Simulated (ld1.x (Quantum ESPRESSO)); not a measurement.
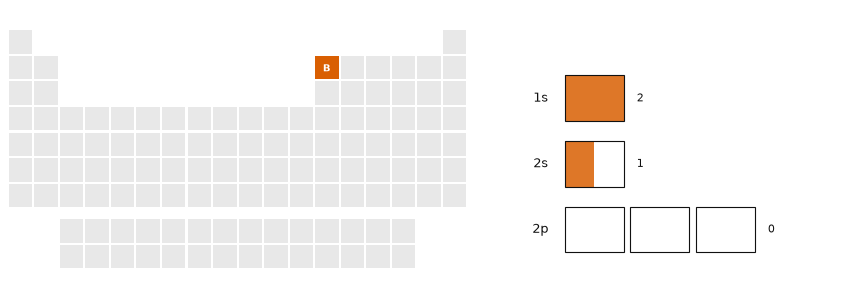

**Figure 1.** Left, the place of boron in the periodic table; right, the valence shells of the reference configuration: a box for each of the 2l + 1 orbitals, shaded by the share of the shell that is filled, with the electron count at the right. The shells are those of the unaltered input.

**Run report: B, pseudopotential generation**

System: boron (B, Z = 5), core none, reference valence 1s2 2s1 2p0 (an ion of charge +2), valence charge 5. (This line and the method describe the unaltered input from which the odd one was made.)
Method: TM potential, BP86, non-relativistic, made with ld1.x (Quantum ESPRESSO) 7.5.

### Input file
```
 &input
   title='B', zed=3., rel=0, dft='BP', iswitch=3,
   config='[He] 2s1 2p0 3d-2',
   nld=3, rlderiv=1.85, eminld=-18.0, emaxld=5.0, deld=0.04
 /
 &inputp
   pseudotype=2, tm=.true., lloc=2,
   nlcc=.false.,
   file_pseudopw='B.UPF', file_wfcaegen='ae.wfc', file_wfcncgen='nc.wfc', file_beta='beta', file_chi='chi'
 /
3
1S  1  0   2.00   0.00  0.40  0.40  0.0
2P  2  1   0.00   0.00  1.70  1.70  0.0
3D  3  2  -2.00  -0.05  1.45  1.45  0.0
 &test
   configts(1)='1s2 2s1 2p0'
 /
```

Launched with:
```bash
ld1.x < B.in > B.out
```

### The program's output
```
     Program LD1 v.7.5
     --------------------------- All-electron run ----------------------------

     B

     atomic number is  3.00
     dft =BP   lsd =0 sic =0 latt =0  beta=0.20 tr2=1.0E-14
     Exchange-correlation= BP
                           (   1   1   1   1   0   0   0)
     mesh =1017 r(mesh) =  99.62247 a.u. xmin = -7.00 dx = 0.01250
     1 Ry =  13.60569312 eV

     n l     nl                  e(Ry)          e(Ha)          e(eV)
     1 0     1S 1( 2.00)        -3.8252        -1.9126       -52.0446
     2 0     2S 1( 1.00)        -0.2175        -0.1088        -2.9596
     2 1     2P 1( 0.00)        -0.0858        -0.0429        -1.1668

     final scf error:  8.3E-15 reached in  23 iterations

     Etot =     -14.943285 Ry,      -7.471642 Ha,    -203.313749 eV

     Ekin =      14.834304 Ry,       7.417152 Ha,     201.830983 eV
     Encl =     -34.227162 Ry,     -17.113581 Ha,    -465.684258 eV
     Eh   =       8.067717 Ry,       4.033858 Ha,     109.766877 eV
     Exc  =      -3.618144 Ry,      -1.809072 Ha,     -49.227352 eV

     normalization and overlap integrals

     s(1S/1S) =  1.000000  <r> =   0.5803  <r2> =    0.4627  r(max) =   0.3593
     s(2S/2S) =  1.000000  <r> =   3.9217  <r2> =   18.2716  r(max) =   3.1233
     s(2P/2P) =  1.000000  <r> =   4.9927  <r2> =   30.6330  r(max) =   3.9114

     ------------------------ End of All-electron run ------------------------

     --------------------- Generating NC pseudopotential ---------------------

      Generating local pot.: lloc=2, matching radius rcloc =   1.4500

      Wfc   1S  rcut= 0.397  Using Troullier-Martins method

      Wfc   2P  rcut= 1.693  Using Troullier-Martins method

     ------------------- End of pseudopotential generation -------------------

     --------------------------- All-electron run ----------------------------

     B

     atomic number is  3.00
     dft =BP   lsd =0 sic =0 latt =0  beta=0.20 tr2=1.0E-14
     Exchange-correlation= BP
                           (   1   1   1   1   0   0   0)
     mesh =1017 r(mesh) =  99.62247 a.u. xmin = -7.00 dx = 0.01250
     1 Ry =  13.60569312 eV

     n l     nl                  e(Ry)          e(Ha)          e(eV)
     1 0     1S 1( 2.00)        -3.8252        -1.9126       -52.0446
     2 0     2S 1( 1.00)        -0.2175        -0.1088        -2.9596
     2 1     2P 1( 0.00)        -0.0858        -0.0429        -1.1668

     final scf error:  8.3E-15 reached in  23 iterations

     Etot =     -14.943285 Ry,      -7.471642 Ha,    -203.313749 eV

     Ekin =      14.834304 Ry,       7.417152 Ha,     201.830983 eV
     Encl =     -34.227162 Ry,     -17.113581 Ha,    -465.684258 eV
     Eh   =       8.067717 Ry,       4.033858 Ha,     109.766877 eV
     Exc  =      -3.618144 Ry,      -1.809072 Ha,     -49.227352 eV

     normalization and overlap integrals

     s(1S/1S) =  1.000000  <r> =   0.5803  <r2> =    0.4627  r(max) =   0.3593
     s(2S/2S) =  1.000000  <r> =   3.9217  <r2> =   18.2716  r(max) =   3.1233
     s(2P/2P) =  1.000000  <r> =   4.9927  <r2> =   30.6330  r(max) =   3.9114

     ------------------------ End of All-electron run ------------------------

     Computing logarithmic derivative in   1.85922
     Computing logarithmic derivative in   1.85922
     Computing the partial wave expansion
     R is outside the sphere for l=    0 j= 0.00
     R is outside the sphere for l=    1 j= 0.00
       no projector for channel:   2

     ---------------------- Testing the pseudopotential ----------------------

     B

     atomic number is  3.00   valence charge is  3.00
     dft =BP   lsd =0 sic =0 latt =0  beta=0.20 tr2=1.0E-14
     mesh =1017 r(mesh) =  99.62247 xmin = -7.00 dx = 0.01250

     n l     nl             e AE (Ry)        e PS (Ry)    De AE-PS (Ry)
     1 0     1S   1( 2.00)       -3.82521       -3.82521       -0.00000
     2 0     2S   1( 1.00)       -0.21753       -0.21740       -0.00012
     2 1     2P   1( 0.00)       -0.08576       -0.08576        0.00000

     eps = 5.5E-15  iter = 16

     Etot =     -14.943285 Ry,      -7.471642 Ha,    -203.313749 eV
     Etotps =   -14.932992 Ry,      -7.466496 Ha,    -203.173709 eV

     Ekin =      14.429040 Ry,       7.214520 Ha,     196.317088 eV
     Encl =     -20.537664 Ry,     -10.268832 Ha,    -279.429149 eV
     Ehrt =       8.056207 Ry,       4.028104 Ha,     109.610283 eV
     Ecxc =      -3.606547 Ry,      -1.803274 Ha,     -49.069573 eV
     Epseu=     -13.274029 Ry,      -6.637014 Ha,    -180.602359 eV

     ---------------------- End of pseudopotential test ----------------------
```

### Outcome

| quantity | value |
| --- | --- |
| outcome | generated |
| hardware | 1 CPU thread, shared host |

### What is odd here

One thing in this input was made odd on purpose: nuclear charge changed by -2 with the same configuration. The program ran to the end. The all-electron total energy moves by +32 Ry against the unaltered input (−46.7876 Ry), so the atom computed isn't the one that the system line describes. The pseudo-atom meets the occupied all-electron levels that the test lists within 0.00012 Ry. No test for ghost states or cutoffs was run on this potential, so its soundness isn't shown.

Of two timed runs behind this, the shorter took 0.32 s of wall time and the longer 1.4 s, on one thread (processor not recorded).
